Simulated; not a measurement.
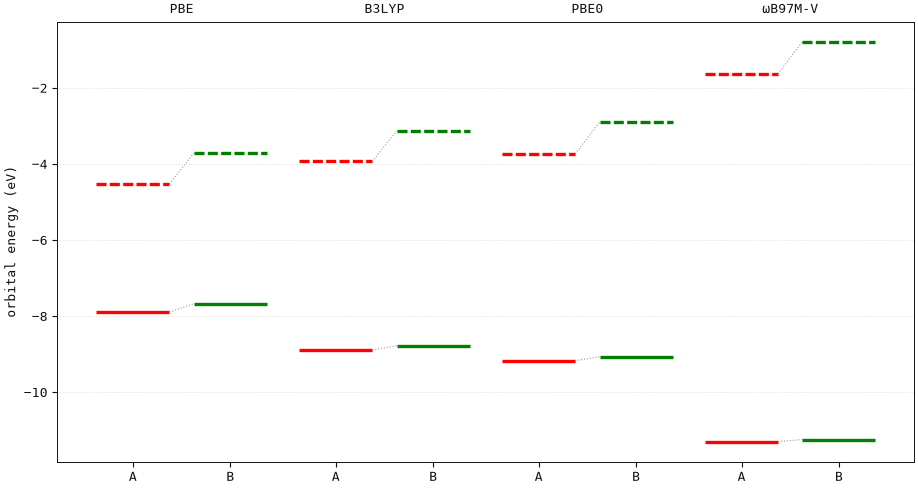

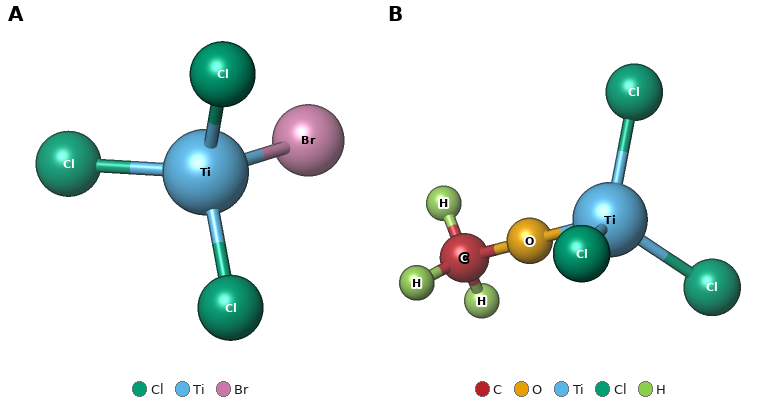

One change: A, TiBrCl₃ (SMILES [Cl][Ti]([Cl])([Cl])[Br]), becomes B, CH₃Cl₃OTi (SMILES C[O][Ti]([Cl])([Cl])[Cl]). Br on Ti is replaced by CH₃O (bound through O). HOMO (solid) and LUMO (dashed) computed in def2-TZVPP at PBE0-D4/def2-TZVP geometries, both minima by their frequencies, gas phase.

What does the change do to HOMO and LUMO?

Answer. PBE: the HOMO rises by 0.22 eV, the LUMO rises by 0.81 eV, and the separation goes from 3.37 to 3.96 eV. B3LYP: the HOMO rises by 0.11 eV, the LUMO rises by 0.80 eV, and the separation goes from 4.96 to 5.65 eV. PBE0: the HOMO rises by 0.11 eV, the LUMO rises by 0.83 eV, and the separation goes from 5.44 to 6.16 eV. ωB97M-V: the HOMO rises by 0.05 eV, the LUMO rises by 0.84 eV, and the separation goes from 9.67 to 10.46 eV.

Do the functionals agree on the effect?

Answer. They agree on the direction for both levels; the HOMO shift lies between 0.05 and 0.22 eV and the LUMO shift between 0.80 and 0.84 eV, while the separations themselves differ by up to 6.5 eV between functionals.
